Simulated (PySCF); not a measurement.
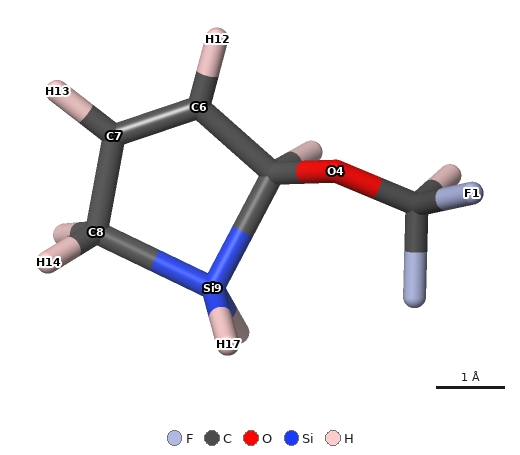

**Figure 1.** The input geometry (stick view, seen at a tilt; atoms are numbered from 1 in the order of the input). Bond lengths as drawn: C–C 1.32 to 1.50 Å, C–F 1.34 to 1.37 Å, C–H 1.08 to 1.11 Å, C–O 1.33 to 1.45 Å, C–Si 1.91 to 1.93 Å and H–Si 1.46 Å.

# C₅H₈F₂OSi: spin–spin coupling calculation

- system: C₅H₈F₂OSi
- method: PBE0/6-311G** indirect spin-spin coupling, non-relativistic, gas phase (PySCF 2.14.0)

The geometry comes from this level: GFN2-xTB. Figures and captions count atoms from 1; the log counts them from 0 in places.

### The input
```
{"job": {"kind": "j", "xc": "PBE0", "basis": "6-311G**"}, "charge": 0, "multiplicity": 1}
F      3.749431    -0.109800     0.669981
C      2.579972    -0.531381     0.171047
F      2.296902    -1.701649     0.834845
O      1.655200     0.401587     0.373935
C      0.375632     0.095893    -0.230623
C     -0.411377     1.366040    -0.352415
C     -1.646879     1.383380     0.118196
C     -2.205637     0.149016     0.760889
Si    -0.719965    -1.046883     0.873055
H      2.730772    -0.820492    -0.891511
H      0.579817    -0.308947    -1.233482
H      0.062589     2.216556    -0.816680
H     -2.278030     2.257151     0.046921
H     -2.648291     0.399015     1.725806
H     -3.019231    -0.245531     0.149349
H     -0.943595    -2.339529     0.223923
H     -0.164307    -1.152396     2.216314
```

The first line tells a small driver script what to run in PySCF; the rest is the geometry in Å.

Run on 1 CPU thread, shared host.

Command:
```bash
OMP_NUM_THREADS=1 python <driver script> task.json out
```

### What the program printed
```
coarse grid: 15272 points
cycle   1  E = -759.0695087859  dE =  1.373e+00  |g| = 9.173e-01  |ddm| = 3.342e+00
cycle   2  E = -758.9435641536  dE =  1.259e-01  |g| = 1.291e+00  |ddm| = 1.257e+00
cycle   3  E = -759.2145335051  dE = -2.710e-01  |g| = 5.912e-02  |ddm| = 7.554e-01
cycle   4  E = -759.2148940651  dE = -3.606e-04  |g| = 3.811e-02  |ddm| = 6.012e-02
cycle   5  E = -759.2151840956  dE = -2.900e-04  |g| = 9.931e-03  |ddm| = 3.262e-02
cycle   6  E = -759.2151996833  dE = -1.559e-05  |g| = 3.151e-03  |ddm| = 7.651e-03
cycle   7  E = -759.2152014774  dE = -1.794e-06  |g| = 5.314e-04  |ddm| = 2.423e-03
final grid: 145360 points
cycle   8  E = -759.2289430782  dE = -5.021e-05  |g| = 1.043e-02  |ddm| = 2.976e-02
cycle   9  E = -759.2289247177  dE =  1.836e-05  |g| = 1.438e-02  |ddm| = 1.511e-02
cycle  10  E = -759.2289640480  dE = -3.933e-05  |g| = 1.109e-03  |ddm| = 9.151e-03
cycle  11  E = -759.2289642634  dE = -2.154e-07  |g| = 4.407e-04  |ddm| = 1.158e-03
cycle  12  E = -759.2289642997  dE = -3.627e-08  |g| = 1.328e-04  |ddm| = 4.001e-04
cycle  13  E = -759.2289643028  dE = -3.067e-09  |g| = 3.622e-05  |ddm| = 1.080e-04
cycle  14  E = -759.2289643031  dE = -2.835e-10  |g| = 1.431e-05  |ddm| = 3.560e-05
```

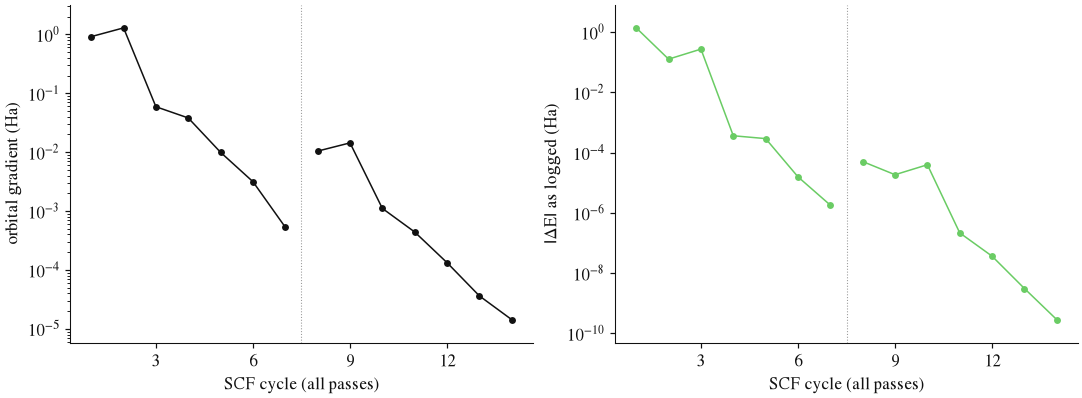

**Figure 2.** Convergence of the self-consistent field: orbital gradient and size of the energy change against the SCF cycle. The dotted line marks the change from a coarse to the final integration grid. The first 7 cycles use a coarse grid, the final grid takes over at cycle 8, and the field converges after 14 cycles in all.

```
converged SCF energy = -759.2289643031

Indirect spin-spin couplings (Hz)
  i      j    bonds     total        FC       PSO       DSO        SD
  0 F    1 C    1   -300.253  -286.234   -24.184     1.259     8.907
  0 F    2 F    2    126.471    42.330    21.413    -0.297    63.026
  0 F    3 O    2    -32.085   -38.076     6.780    -0.027    -0.763
  0 F    4 C    3      0.311     2.282    -2.355    -0.357     0.741
  0 F    5 C    4     -0.548    -0.599     0.096    -0.189     0.144
  0 F    6 C    5      0.794     0.671     0.453    -0.208    -0.122
  0 F    7 C    5      0.303     0.417     0.087    -0.210     0.010
  0 F    9 H    2     61.358    66.205    -0.607    -0.711    -3.530
  0 F   10 H    4     -1.863    -1.509     0.706    -1.145     0.085
  0 F   13 H    6     -0.213     0.007     0.498    -0.713    -0.006
  0 F   15 H    5     -0.380     0.032     0.578    -0.976    -0.014
  1 C    2 F    1   -294.313  -289.605   -17.024     1.308    11.008
  1 C    8 Si   3      0.525     0.518     0.027    -0.012    -0.009
  1 C    9 H    1    191.542   190.594    -0.858     1.806         -
  1 C   10 H    3      3.644     3.611    -0.429     0.462         -
  1 C   11 H    4     -0.337    -0.346     0.133    -0.124         -
  1 C   12 H    5      0.540     0.568     0.217    -0.245         -
  2 F    3 O    2    -13.178    -5.425    -1.433    -0.001    -6.319
  2 F    4 C    3     -1.612    -1.689    -0.001     0.138    -0.059
  2 F    5 C    4     -0.199    -0.247     0.333    -0.205    -0.080
  2 F    6 C    5     -0.284    -0.164     0.105    -0.190    -0.035
  2 F    7 C    5      1.114     1.240     0.089    -0.162    -0.052
  2 F    8 Si   4      1.117     0.331     0.627    -0.173     0.332
  2 F    9 H    2     81.451    87.708    -2.167    -0.302    -3.789
  2 F   10 H    4      3.425     2.605     1.026     0.123    -0.329
  2 F   11 H    5      0.291     0.383     0.880    -1.055     0.083
  2 F   12 H    6      0.328     0.539     0.706    -0.925     0.008
  2 F   13 H    6     -0.446    -0.213     0.384    -0.614    -0.003
  2 F   14 H    6     -0.208     0.052     0.459    -0.725     0.005
  2 F   15 H    5      3.808     3.701    -0.607     0.612     0.103
  2 F   16 H    5      8.350     8.139    -1.273     1.327     0.156
  3 O    8 Si   2      1.272     1.673    -0.548     0.016     0.131
  3 O    9 H    2     -4.150    -4.574     0.353     0.071         -
  3 O   10 H    2     -1.792    -0.946    -0.798    -0.047         -
  3 O   11 H    3     -1.763    -1.653     0.011    -0.121         -
  3 O   12 H    4      0.634     0.661    -0.142     0.115         -
  3 O   13 H    4     -0.832    -0.857    -0.053     0.078         -
  3 O   14 H    4     -2.284    -2.355    -0.076     0.147         -
  3 O   15 H    3     -0.760    -0.868    -0.017     0.124         -
  3 O   16 H    3     -1.338    -1.313     0.100    -0.125         -
  4 C    8 Si   1    -50.262   -49.383     0.971    -0.147    -1.703
  4 C    9 H    3      3.273     3.180    -0.139     0.232         -
  4 C   10 H    1    127.787   126.416    -0.019     1.390         -
  4 C   11 H    2      0.976     1.124    -0.092    -0.057         -
  4 C   12 H    3     11.293    11.376     0.298    -0.380         -
  4 C   13 H    3      0.822     0.942     0.122    -0.242         -
  4 C   14 H    3     -0.456    -0.394     0.054    -0.116         -
  4 C   15 H    2      6.655     6.827    -0.155    -0.016         -
  4 C   16 H    2      0.008     0.162    -0.118    -0.035         -
  5 C    8 Si   2     -6.517    -6.755     0.215    -0.021     0.044
  5 C   10 H    2     -6.951    -6.917    -0.133     0.100         -
  5 C   11 H    1    149.209   148.064     0.134     1.011         -
  5 C   12 H    2      2.740     4.373    -1.232    -0.401         -
  5 C   13 H    3      6.232     6.404     0.184    -0.356         -
  5 C   14 H    3      5.783     5.974     0.093    -0.283         -
  5 C   15 H    3      3.369     3.606     0.064    -0.301         -
  5 C   16 H    3      0.103     0.274     0.029    -0.201         -
  6 C    8 Si   2     -1.671    -1.918     0.200    -0.017     0.064
  6 C   10 H    3      5.751     5.928     0.062    -0.238         -
  6 C   11 H    2      2.478     4.112    -1.213    -0.420         -
  6 C   12 H    1    146.131   145.163     0.070     0.898         -
  6 C   13 H    2     -7.323    -7.251    -0.020    -0.053         -
  6 C   14 H    2     -8.537    -8.588     0.094    -0.043         -
  6 C   15 H    3      2.456     2.702     0.070    -0.316         -
  6 C   16 H    3      1.199     1.373     0.034    -0.209         -
  7 C    8 Si   1    -40.742   -40.478     1.320    -0.106    -1.479
  7 C   10 H    3     -0.552    -0.445     0.061    -0.169         -
  7 C   11 H    3      9.777     9.920     0.314    -0.456         -
  7 C   12 H    2      3.730     3.877     0.094    -0.241         -
  7 C   13 H    1    117.579   115.342     1.329     0.908         -
  7 C   14 H    1    117.948   115.651     1.376     0.921         -
  7 C   15 H    2      5.491     5.720    -0.032    -0.197         -
  7 C   16 H    2      4.745     4.950    -0.034    -0.171         -
  8 Si   9 H    4     -0.571    -0.576    -0.075     0.087    -0.008
  8 Si  10 H    2     -1.934    -1.964     0.160     0.012    -0.141
  8 Si  11 H    3     -9.035    -9.122    -0.246     0.298     0.035
  8 Si  12 H    3     -9.895    -9.987    -0.253     0.299     0.046
  8 Si  13 H    2      5.561     5.574     0.104     0.087    -0.204
  8 Si  14 H    2      3.151     3.097     0.166     0.078    -0.189
  8 Si  15 H    1   -180.662  -181.152     0.799    -0.318     0.010
  8 Si  16 H    1   -202.100  -202.679     0.991    -0.350    -0.062
  9 H   10 H    4      0.558    -0.127    -2.182     2.867         -
  9 H   13 H    6     -0.289    -0.033     0.785    -1.040         -
  9 H   14 H    6     -0.192    -0.007     0.530    -0.716         -
  9 H   16 H    5     -0.167     0.085     0.839    -1.091         -
 10 H   11 H    3      3.377     3.311     0.396    -0.330         -
 10 H   12 H    4     -2.990    -2.739     1.238    -1.489         -
 10 H   13 H    4      2.688     3.086     1.272    -1.670         -
 10 H   14 H    4      2.154     2.288     0.333    -0.466         -
 10 H   15 H    3      1.664     1.537    -0.461     0.588         -
 10 H   16 H    3      2.310     3.058     1.033    -1.781         -
 11 H   12 H    3      6.612     6.919     0.250    -0.557         -
 11 H   13 H    4     -2.710    -2.429     1.375    -1.656         -
 11 H   14 H    4     -3.763    -3.478     1.338    -1.623         -
 11 H   15 H    4     -0.347     0.128     1.057    -1.533         -
 12 H   13 H    3      4.524     4.511     0.412    -0.399         -
 12 H   14 H    3      3.426     3.468     0.701    -0.744         -
 12 H   16 H    4      0.309     0.687     0.910    -1.288         -
 13 H   14 H    2    -18.988   -19.209     2.143    -1.922         -
 13 H   15 H    3      0.639     1.328     0.914    -1.603         -
 13 H   16 H    3      3.248     3.257    -0.212     0.204         -
 14 H   15 H    3      2.639     2.649    -0.209     0.199         -
 14 H   16 H    3      3.468     4.274     1.087    -1.894         -
 15 H   16 H    2      7.944     9.245     0.761    -2.062         -
```

### Summary

```csv
quantity,value
outcome,converged
total energy,−759.228964 hartree
HOMO,−7.49 eV
LUMO,0.08 eV
dipole moment,3.18 D
wall time,1.7 min
peak memory,0.93 GiB
```

### Remarks

Settings chosen away from the usual ones: PBE0/6-311G**.

Hardware used: one thread of Arm Neoverse N1. The machine was shared with other jobs.
